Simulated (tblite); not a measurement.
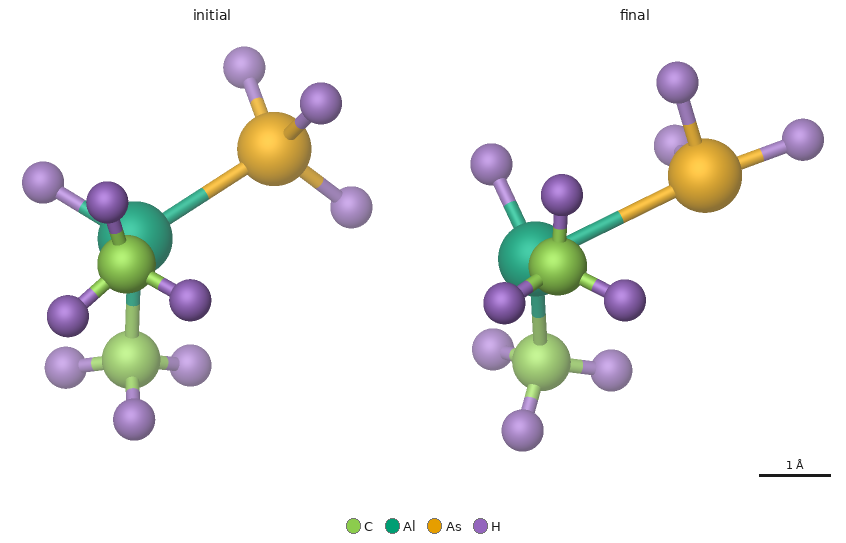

The structure of C2H10AlAs before (left) and after (right) a relaxation, at one scale.

A ball-and-stick model, seen from a free direction.

Method: tblite, GFN2-xTB geometry optimisation, gas phase. 

**Describe what moved and what it gained.**

Over 161 geometry steps the energy falls by 35.9 kcal/mol. The largest move after the best rigid fit is that of an H atom, 1.25 Å. By element the largest moves are H 1.25 Å, As 0.45 Å, Al 0.45 Å, C 0.30 Å. Near-neighbour distances that change, for instance: Al–As 2.435 → 2.739 Å, As–H 1.566 → 1.488 Å, As–H 1.560 → 1.510 Å, C–H 1.129 → 1.096 Å. Among the angles between lasting bonds that change: Al–As–H 114.1° → 174.1°, As–Al–H 110.1° → 85.6°, C–Al–C 108.8° → 128.4°. The run took 0.96 s on 1 thread of Intel(R) Xeon(R) Platinum 8488C, with other jobs on the host.
